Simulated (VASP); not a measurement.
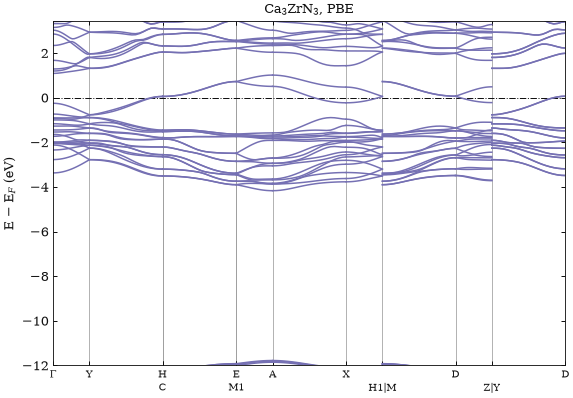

Band structure of Ca$_{3}$ZrN$_{3}$, space group Pc, 14 atoms in the cell (a = 4.87 Å, b = 4.84 Å, c = 9.80 Å, α = 90.00°, β = 90.06°, γ = 90.00°). Level of theory: PBE, VASP PAW PBE potentials, release 64 (Ca_sv, Zr_sv, N), no spin polarisation, no spin-orbit coupling, 6×6×4 k mesh, 520 eV cutoff, Gaussian smearing of 0.1 eV; code VASP. Energies are counted from the Fermi level.

A metal: 2 bands cross the Fermi level along this path. At Y the nearest levels lie 0.76 eV below and 1.32 eV above the Fermi level.

The cell was built by a generator and needn't be a form met in nature. In reduced coordinates of the cell that was run, Y is (0, 0, 0.5), H is (−0.5, 0, 0.501), C is (−0.5, 0, 0.5), E is (−0.5, 0.5, 0.5), M1 is (−0.5, 0.5, 0.499), A is (−0.5, 0.5, 0), X is (−0.5, 0, 0), H1 is (−0.5, 0, 0.499), M is (−0.5, 0.5, 0.501), D is (0, 0.5, 0.5) and Z is (0, 0.5, 0).

The PBE band structure behind this (14 atoms in its input) took 8.8 min (wall time) on 4 MPI ranks of Intel Xeon 6975P-C (Granite Rapids). Launch command: `mpirun -np 4 vasp_std > vasp.out`. The host was shared with other jobs.
